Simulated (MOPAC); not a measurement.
**C2H3ClSSi: geometry relaxation (part 2 of 2)**

The same run, continued: C2H3ClSSi; MNDO, closed shell (MOPAC 23.2.5). The atoms were displaced at random from an optimised geometry.

Geometry of the input (Å):
```
Cl -2.3905  0.8830  0.7089
Si -0.4571  1.1651  0.0707
C  0.3468  -0.4529  -0.1026
C  0.5428  -1.7453  -0.0663
S  2.0927  -1.0331  -0.6233
H  0.2841  1.9755  1.0695
H  -0.4780  1.8306  -1.2496
H  0.1084  -2.7000  0.1338
```

Trajectory as extended XYZ, continued
```
8
Properties=species:S:1:pos:R:3:forces:R:3 step=5 energy=0.67351
Cl   -2.3807    0.8590    0.7182    0.0955  -0.0561  -0.0224
Si   -0.3909    1.1315    0.0354    0.1819  -0.1988   0.4403
C     0.3982   -0.4062   -0.1222   -0.0188  -0.1142  -0.0226
C     0.5255   -1.7225   -0.0754    0.1395   0.5146  -0.0703
S     2.0061   -1.0042   -0.5826   -0.0555  -0.0100   0.0118
H     0.2423    1.9107    0.9753   -0.0867  -0.0474   0.0165
H    -0.4890    1.7954   -1.1362   -0.0729   0.1441  -0.4198
H     0.1240   -2.6830    0.1153   -0.1830  -0.2321   0.0666
8
Properties=species:S:1:pos:R:3:forces:R:3 step=6 energy=0.66707
Cl   -2.3801    0.8570    0.7165    0.0940  -0.0486  -0.0094
Si   -0.3885    1.1328    0.0426    0.0399  -0.0881  -0.1757
C     0.3980   -0.4042   -0.1238   -0.0367  -0.1237   0.0364
C     0.5271   -1.7209   -0.0768   -0.0614   0.2702   0.0246
S     2.0033   -1.0050   -0.5829    0.1010   0.0234  -0.0498
H     0.2403    1.9086    0.9746   -0.0093   0.0558   0.1301
H    -0.4905    1.7957   -1.1574   -0.0305  -0.0646   0.0340
H     0.1223   -2.6844    0.1216   -0.0969  -0.0244   0.0098
8
Properties=species:S:1:pos:R:3:forces:R:3 step=7 energy=0.66596
Cl   -2.3779    0.8564    0.7156    0.0722  -0.0551  -0.0145
Si   -0.3875    1.1291    0.0395    0.0935   0.1986   0.0407
C     0.3965   -0.4051   -0.1192    0.0234   0.1765  -0.0453
C     0.5226   -1.7155   -0.0742    0.0528  -0.1976   0.0190
S     2.0046   -1.0038   -0.5854   -0.0515   0.0010   0.0070
H     0.2390    1.9095    0.9901   -0.1172  -0.0912  -0.0877
H    -0.4917    1.7947   -1.1614   -0.0086  -0.0914   0.0795
H     0.1200   -2.6831    0.1210   -0.0646   0.0591   0.0012
8
Properties=species:S:1:pos:R:3:forces:R:3 step=9 energy=0.66282
Cl   -2.3729    0.8498    0.7119    0.0265  -0.0482   0.0049
Si   -0.3839    1.1349    0.0413    0.0087  -0.0242  -0.0016
C     0.3978   -0.4004   -0.1193    0.0059  -0.0393  -0.0009
C     0.5206   -1.7149   -0.0705    0.0013   0.0821  -0.0024
S     1.9990   -1.0039   -0.5872    0.0643  -0.0137  -0.0273
H     0.2328    1.9042    0.9935   -0.0264   0.0341   0.0187
H    -0.4940    1.7867   -1.1598    0.0007   0.0021  -0.0097
H     0.1137   -2.6787    0.1258   -0.0811   0.0071   0.0183
8
Properties=species:S:1:pos:R:3:forces:R:3 step=10 energy=0.66192
Cl   -2.3692    0.8446    0.7089   -0.0136  -0.0453   0.0190
Si   -0.3817    1.1381    0.0428   -0.0141  -0.0719  -0.0171
C     0.3979   -0.3976   -0.1183    0.0460  -0.0375  -0.0015
C     0.5177   -1.7118   -0.0676    0.0057   0.0570  -0.0043
S     1.9972   -1.0051   -0.5899    0.0265  -0.0224  -0.0152
H     0.2277    1.9034    1.0008   -0.0031   0.0625   0.0195
H    -0.4955    1.7821   -1.1612    0.0146   0.0346  -0.0120
H     0.1065   -2.6738    0.1319   -0.0620   0.0231   0.0117
8
Properties=species:S:1:pos:R:3:forces:R:3 step=11 energy=0.66107
Cl   -2.3666    0.8397    0.7069   -0.0317  -0.0447   0.0242
Si   -0.3797    1.1400    0.0437   -0.0285  -0.0403  -0.0073
C     0.3995   -0.3944   -0.1189    0.0546  -0.0135   0.0098
C     0.5154   -1.7084   -0.0657   -0.0081   0.0214   0.0033
S     1.9956   -1.0070   -0.5917    0.0471  -0.0267  -0.0233
H     0.2227    1.9059    1.0078   -0.0049   0.0473  -0.0152
H    -0.4963    1.7801   -1.1624    0.0244   0.0474   0.0006
H     0.0983   -2.6668    0.1381   -0.0529   0.0089   0.0080
8
Properties=species:S:1:pos:R:3:forces:R:3 step=12 energy=0.65967
Cl   -2.3638    0.8310    0.7039   -0.0471  -0.0427   0.0280
Si   -0.3775    1.1437    0.0457   -0.0354  -0.0083  -0.0082
C     0.4035   -0.3885   -0.1178    0.0911   0.0211  -0.0047
C     0.5111   -1.7025   -0.0633   -0.0007  -0.0268   0.0276
S     1.9951   -1.0123   -0.5957   -0.0109  -0.0282  -0.0067
H     0.2144    1.9134    1.0149   -0.0020   0.0311  -0.0414
H    -0.4963    1.7807   -1.1626    0.0320   0.0540   0.0163
H     0.0824   -2.6539    0.1494   -0.0270  -0.0003  -0.0109
8
Properties=species:S:1:pos:R:3:forces:R:3 step=14 energy=0.65651
Cl   -2.3615    0.8087    0.6991   -0.0038  -0.0341   0.0089
Si   -0.3746    1.1532    0.0491   -0.0180   0.0424  -0.0062
C     0.4211   -0.3718   -0.1160    0.0407   0.0337   0.0003
C     0.5017   -1.6877   -0.0559   -0.0120  -0.0446   0.0322
S     1.9945   -1.0300   -0.6043   -0.0518  -0.0132   0.0141
H     0.1961    1.9399    1.0185    0.0039  -0.0105  -0.0389
H    -0.4918    1.7963   -1.1562    0.0168   0.0364   0.0106
H     0.0420   -2.6227    0.1669    0.0242  -0.0101  -0.0211
8
Properties=species:S:1:pos:R:3:forces:R:3 step=15 energy=0.65593
Cl   -2.3615    0.8037    0.6990    0.0194  -0.0290  -0.0018
Si   -0.3747    1.1558    0.0487    0.0005   0.0222  -0.0082
C     0.4261   -0.3680   -0.1152   -0.0189   0.0148   0.0091
C     0.4998   -1.6850   -0.0536   -0.0156  -0.0053   0.0074
S     1.9939   -1.0344   -0.6052   -0.0158  -0.0031   0.0093
H     0.1940    1.9460    1.0149    0.0079  -0.0064  -0.0119
H    -0.4897    1.8041   -1.1537    0.0050   0.0215  -0.0007
H     0.0356   -2.6185    0.1651    0.0175  -0.0147  -0.0032
8
Properties=species:S:1:pos:R:3:forces:R:3 step=16 energy=0.65575
Cl   -2.3611    0.8023    0.6993    0.0226  -0.0248  -0.0052
Si   -0.3749    1.1570    0.0478    0.0046   0.0006  -0.0075
C     0.4264   -0.3674   -0.1140   -0.0294   0.0009  -0.0032
C     0.4991   -1.6848   -0.0534   -0.0129   0.0074   0.0032
S     1.9934   -1.0351   -0.6048   -0.0084   0.0045   0.0094
H     0.1947    1.9466    1.0127    0.0120   0.0062   0.0044
H    -0.4891    1.8074   -1.1535    0.0017   0.0139  -0.0037
H     0.0361   -2.6195    0.1627    0.0098  -0.0086   0.0027
8
Properties=species:S:1:pos:R:3:forces:R:3 step=17 energy=0.65558
Cl   -2.3596    0.8000    0.6996    0.0191  -0.0193  -0.0067
Si   -0.3746    1.1586    0.0468    0.0072  -0.0129  -0.0054
C     0.4258   -0.3666   -0.1140   -0.0336  -0.0147  -0.0048
C     0.4977   -1.6843   -0.0529   -0.0084   0.0169  -0.0067
S     1.9924   -1.0354   -0.6038    0.0014   0.0094   0.0074
H     0.1955    1.9473    1.0116    0.0130   0.0114   0.0096
H    -0.4884    1.8110   -1.1536   -0.0002   0.0079  -0.0026
H     0.0367   -2.6206    0.1610    0.0015   0.0013   0.0092
8
Properties=species:S:1:pos:R:3:forces:R:3 step=19 energy=0.65529
Cl   -2.3531    0.7905    0.6993   -0.0067  -0.0030  -0.0030
Si   -0.3722    1.1636    0.0446   -0.0022  -0.0085   0.0003
C     0.4223   -0.3640   -0.1170   -0.0019  -0.0081  -0.0025
C     0.4919   -1.6815   -0.0521    0.0073   0.0021  -0.0031
S     1.9893   -1.0366   -0.6009    0.0045   0.0114   0.0001
H     0.1963    1.9521    1.0113    0.0121  -0.0005  -0.0002
H    -0.4869    1.8211   -1.1533   -0.0006  -0.0016   0.0029
H     0.0331   -2.6182    0.1647   -0.0126   0.0081   0.0055
8
Properties=species:S:1:pos:R:3:forces:R:3 step=20 energy=0.65526
Cl   -2.3534    0.7908    0.6991   -0.0056  -0.0041  -0.0023
Si   -0.3722    1.1633    0.0449   -0.0033  -0.0035  -0.0003
C     0.4224   -0.3642   -0.1172   -0.0002  -0.0007  -0.0011
C     0.4922   -1.6816   -0.0523    0.0035  -0.0024   0.0015
S     1.9895   -1.0365   -0.6011    0.0029   0.0086  -0.0001
H     0.1963    1.9522    1.0114    0.0115  -0.0029  -0.0008
H    -0.4870    1.8206   -1.1530   -0.0005   0.0001   0.0009
H     0.0324   -2.6174    0.1657   -0.0083   0.0049   0.0023
8
Properties=species:S:1:pos:R:3:forces:R:3 step=21 energy=0.65525
Cl   -2.3535    0.7908    0.6989   -0.0044  -0.0044  -0.0015
Si   -0.3721    1.1630    0.0452   -0.0038   0.0019  -0.0016
C     0.4225   -0.3643   -0.1175    0.0026   0.0028   0.0015
C     0.4923   -1.6816   -0.0522    0.0016   0.0002   0.0028
S     1.9896   -1.0363   -0.6013   -0.0014   0.0041   0.0007
H     0.1967    1.9522    1.0115    0.0098  -0.0057  -0.0013
H    -0.4869    1.8205   -1.1525   -0.0007   0.0010  -0.0006
H     0.0313   -2.6165    0.1670   -0.0038   0.0002  -0.0001
8
Properties=species:S:1:pos:R:3:forces:R:3 step=22 energy=0.65524
Cl   -2.3536    0.7907    0.6988   -0.0034  -0.0039  -0.0011
Si   -0.3721    1.1629    0.0453   -0.0037   0.0031  -0.0013
C     0.4224   -0.3643   -0.1177    0.0029   0.0049   0.0015
C     0.4924   -1.6816   -0.0521   -0.0010  -0.0002   0.0037
S     1.9896   -1.0361   -0.6013   -0.0011   0.0014   0.0005
H     0.1975    1.9519    1.0114    0.0082  -0.0058  -0.0008
H    -0.4869    1.8208   -1.1522   -0.0010   0.0010  -0.0014
H     0.0307   -2.6162    0.1675   -0.0008  -0.0005  -0.0011
8
Properties=species:S:1:pos:R:3:forces:R:3 step=24 energy=0.65521
Cl   -2.3533    0.7899    0.6986   -0.0007  -0.0002  -0.0008
Si   -0.3719    1.1632    0.0451   -0.0009   0.0016   0.0002
C     0.4221   -0.3642   -0.1179    0.0019   0.0020  -0.0004
C     0.4921   -1.6814   -0.0514   -0.0034   0.0020   0.0004
S     1.9892   -1.0358   -0.6013    0.0001  -0.0037   0.0009
H     0.2005    1.9501    1.0111    0.0017  -0.0018   0.0009
H    -0.4867    1.8222   -1.1518   -0.0021  -0.0002  -0.0007
H     0.0297   -2.6156    0.1683    0.0034   0.0003  -0.0006
8
Properties=species:S:1:pos:R:3:forces:R:3 step=25 energy=0.65521
Cl   -2.3532    0.7894    0.6986   -0.0003   0.0010  -0.0010
Si   -0.3720    1.1635    0.0449    0.0012  -0.0014   0.0001
C     0.4222   -0.3637   -0.1180   -0.0001  -0.0022  -0.0003
C     0.4918   -1.6810   -0.0512    0.0013   0.0012  -0.0025
S     1.9891   -1.0361   -0.6012    0.0006  -0.0007   0.0007
H     0.2011    1.9496    1.0113    0.0001   0.0008   0.0003
H    -0.4869    1.8225   -1.1521   -0.0021   0.0002   0.0013
H     0.0300   -2.6156    0.1681   -0.0007   0.0010   0.0015
8
Properties=species:S:1:pos:R:3:forces:R:3 step=26 energy=0.65521
Cl   -2.3533    0.7895    0.6986   -0.0001   0.0007  -0.0009
Si   -0.3720    1.1634    0.0450    0.0007  -0.0005   0.0003
C     0.4222   -0.3638   -0.1180    0.0002  -0.0005  -0.0007
C     0.4918   -1.6811   -0.0513   -0.0002   0.0000  -0.0004
S     1.9891   -1.0361   -0.6012    0.0009  -0.0010   0.0004
H     0.2010    1.9497    1.0113    0.0003   0.0002   0.0003
H    -0.4869    1.8224   -1.1520   -0.0021   0.0004   0.0006
H     0.0298   -2.6155    0.1683    0.0003   0.0008   0.0004
8
Properties=species:S:1:pos:R:3:forces:R:3 step=27 energy=0.65521
Cl   -2.3533    0.7895    0.6986    0.0002   0.0006  -0.0008
Si   -0.3720    1.1634    0.0450    0.0006   0.0001   0.0002
C     0.4223   -0.3638   -0.1181    0.0004   0.0001   0.0000
C     0.4918   -1.6810   -0.0513   -0.0002  -0.0004  -0.0002
S     1.9892   -1.0361   -0.6012    0.0005  -0.0009   0.0003
H     0.2010    1.9497    1.0113    0.0001  -0.0002   0.0002
H    -0.4870    1.8224   -1.1519   -0.0019   0.0006   0.0002
H     0.0298   -2.6154    0.1685    0.0004   0.0001   0.0000
8
Properties=species:S:1:pos:R:3:forces:R:3 step=29 energy=0.65521
Cl   -2.3534    0.7895    0.6985    0.0007   0.0003  -0.0003
Si   -0.3720    1.1634    0.0451    0.0005   0.0004  -0.0001
C     0.4224   -0.3637   -0.1182    0.0002   0.0004   0.0004
C     0.4919   -1.6809   -0.0513    0.0004  -0.0007   0.0005
S     1.9892   -1.0362   -0.6013    0.0000  -0.0001   0.0001
H     0.2011    1.9495    1.0114   -0.0004  -0.0003  -0.0001
H    -0.4874    1.8225   -1.1517   -0.0011   0.0008  -0.0001
H     0.0298   -2.6152    0.1688   -0.0002  -0.0007  -0.0004
8
Properties=species:S:1:pos:R:3:forces:R:3 step=30 energy=0.65521
Cl   -2.3534    0.7895    0.6984    0.0005   0.0001   0.0001
Si   -0.3720    1.1634    0.0451    0.0001   0.0002  -0.0001
C     0.4224   -0.3637   -0.1183    0.0000  -0.0001   0.0002
C     0.4919   -1.6809   -0.0513    0.0007  -0.0002   0.0002
S     1.9892   -1.0363   -0.6013   -0.0002   0.0003   0.0001
H     0.2012    1.9494    1.0115   -0.0003  -0.0001  -0.0001
H    -0.4878    1.8228   -1.1515   -0.0002   0.0003  -0.0001
H     0.0299   -2.6152    0.1689   -0.0006  -0.0005  -0.0002
8
Properties=species:S:1:pos:R:3:forces:R:3 step=31 energy=0.65521
Cl   -2.3534    0.7895    0.6984    0.0003   0.0000   0.0001
Si   -0.3720    1.1635    0.0451    0.0001   0.0000  -0.0001
C     0.4224   -0.3637   -0.1183   -0.0001   0.0001   0.0000
C     0.4919   -1.6809   -0.0513    0.0002  -0.0001   0.0001
S     1.9892   -1.0363   -0.6013    0.0002   0.0001   0.0001
H     0.2012    1.9494    1.0115   -0.0002  -0.0001  -0.0001
H    -0.4878    1.8228   -1.1515   -0.0001   0.0001   0.0000
H     0.0299   -2.6152    0.1689   -0.0003  -0.0001  -0.0001
```

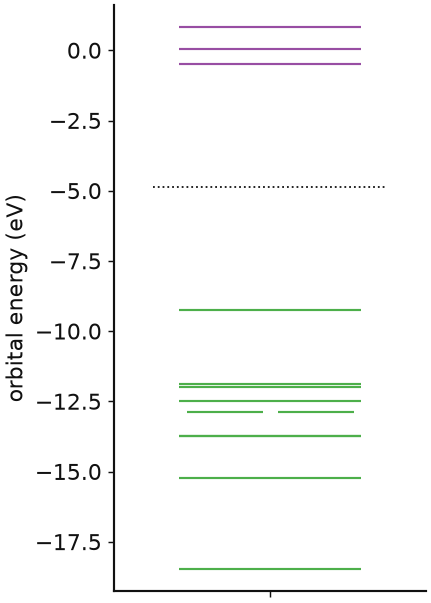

Figure 1. Orbital energies near the frontier; the dotted line parts filled from empty levels, and levels within 0.02 eV of each other stand side by side. Highest filled −9.23 eV, lowest empty −0.48 eV, 8.75 eV apart.

Results in brief

| quantity | value |
| --- | --- |
| outcome | converged |
| total energy | −35.590620 hartree |
| dispersion energy | 0.000000 hartree |
| heat of formation | 15.11 kcal/mol |
| basis functions | 23 |
| largest force | 0.000 eV/Å |
| HOMO | −9.23 eV |
| LUMO | −0.47 eV |
| dipole moment | 2.03 D |
| hardware | 1 thread of Arm Neoverse V1, 24 GiB of memory available, shared host |
| peak memory | 0.095 GiB |

Remarks

MOPAC's energies along a path are heats of formation.

Cost: the MOPAC run behind this (8 atoms in its input) took 0.08 s of wall time on one thread of Arm Neoverse V1. Command: `mopac job.mop`. The machine was shared, so the time is rough.
